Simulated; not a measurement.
# Plane spacings at the Cd(0001) surface

A slab of four planes of Cd, cut to show its Cd(0001) face. The atoms were relaxed with PBE. Deeper planes are drawn paler.

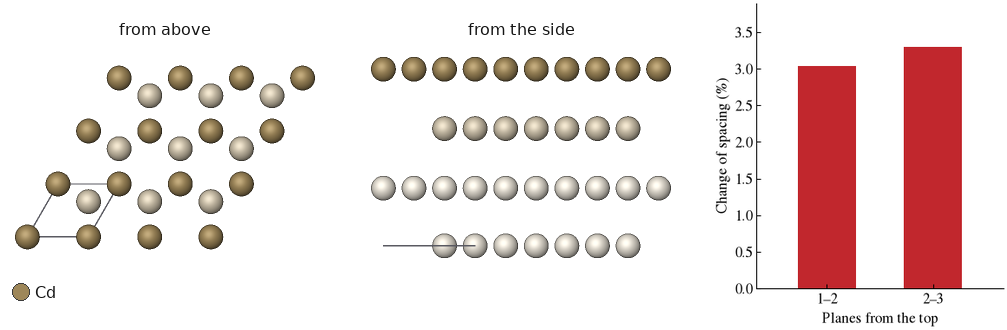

Before relaxing, all planes stood 2.810 Å apart, as in the crystal. The two lowest planes were held in place. The outermost spacing grows to 2.896 Å, by 3.0 %, and the one below it grows by 3.3 %. A surface atom has nine nearest neighbours, an atom inside the crystal twelve. The slab is thin and keeps the crystal's measured lattice constant in the plane, not the one that PBE would give, so the percentages describe this slab better than a thick crystal.

Measured cost: 8.6 s on 4 threads of Arm Neoverse V1, shared host (relaxation of atoms, PBE, Cd, 4 atoms, k-mesh 12×12×1, cutoff 420 eV).
